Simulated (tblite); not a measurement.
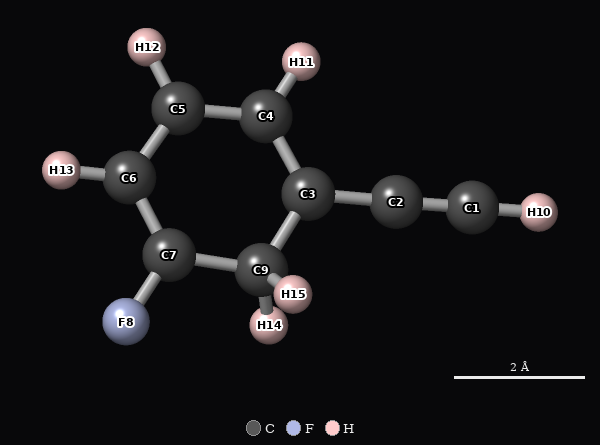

*The structure as given in the input (ball-and-stick view, seen at a tilt; atoms are numbered from 1 in the order of the input).*

Bond lengths as drawn: C–C 1.21 to 1.48 Å, C–F 1.31 Å and C–H 1.05 to 1.10 Å.

Frequency calculation, with input and output: C$_{8}$H$_{6}$F (charge +1)

- system: C$_{8}$H$_{6}$F, charge +1
- method: GFN2-xTB harmonic vibrations, gas phase (tblite 0.8.0)

## The input
```
{"job": {"kind": "ir", "xc": "GFN2-xTB", "basis": "xTB"}, "charge": 1, "multiplicity": 1}
C      3.296473    -0.520567     0.256334
C      2.108074    -0.322208     0.183524
C      0.737437    -0.071925     0.085571
C      0.270176     1.087619    -0.513119
C     -1.093518     1.335332    -0.612009
C     -2.050790     0.439460    -0.119906
C     -1.625771    -0.714490     0.476820
F     -2.486609    -1.582717     0.952285
C     -0.208083    -1.066801     0.631274
H      4.333915    -0.693502     0.323097
H      0.978732     1.801796    -0.905590
H     -1.428961     2.248250    -1.083855
H     -3.106076     0.649746    -0.206883
H     -0.021189    -2.057174     0.182916
H      0.011144    -1.258852     1.695200
```

The first line tells a small driver script what to run in tblite; the rest is the geometry in Å.

Machine: 1 CPU thread, shared host.

Run as:
```bash
OMP_NUM_THREADS=1 python <driver script> task.json out
```

## Log
```
mode    cm-1     km/mol
  1      99.9      3.79
  2     130.9      0.71
  3     164.4     16.27
  4     259.2     16.25
  5     360.4      7.06
  6     378.1      0.46
  7     430.8      2.42
  8     450.1     11.35
  9     470.3      7.95
 10     492.6      5.30
 11     531.7      5.87
 12     683.8      8.00
 13     689.2     17.28
 14     707.5     19.65
 15     788.4      1.41
 16     830.9    104.83
 17     908.6      0.33
 18     916.0     13.83
 19     934.6     20.14
 20     942.9      0.28
 21    1009.2      0.48
 22    1079.6      3.55
 23    1126.2     28.65
 24    1174.0      1.52
 25    1230.1     10.06
 26    1251.1    115.66
 27    1288.1    116.16
 28    1325.2     13.91
 29    1362.8     13.80
 30    1444.4    604.49
 31    1483.3     67.71
 32    1578.7    201.46
 33    2201.7    252.67
 34    2842.8     39.42
 35    2897.7     41.50
 36    3088.0      5.87
 37    3104.8      6.75
 38    3108.9     23.17
 39    3345.6    106.46
ZPE 281.795  H(298)-E 305.574  G(298)-E 196.394 kJ/mol  S 366.19 J/(mol K)
```

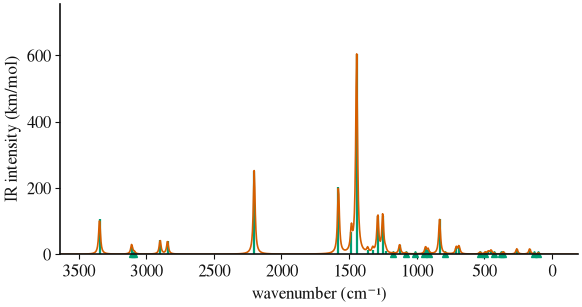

*Harmonic infrared spectrum, unscaled: sticks (degenerate modes added up, dark ones marked on the axis) with a Lorentzian envelope of 16 cm⁻¹ full width, scaled to the tallest stick.*

39 modes from 100 to 3346 cm⁻¹, none imaginary. The strongest line is at 1444 cm⁻¹ (604 km/mol).

## Summary

```tsv
quantity	value
outcome	converged
total energy	−663.1054 eV
zero-point energy	67.3510 kcal/mol
wall time	0.59 s
peak memory	0.41 GiB
```

Hardware used: one thread of Arm Neoverse V1. The machine was shared with other jobs.
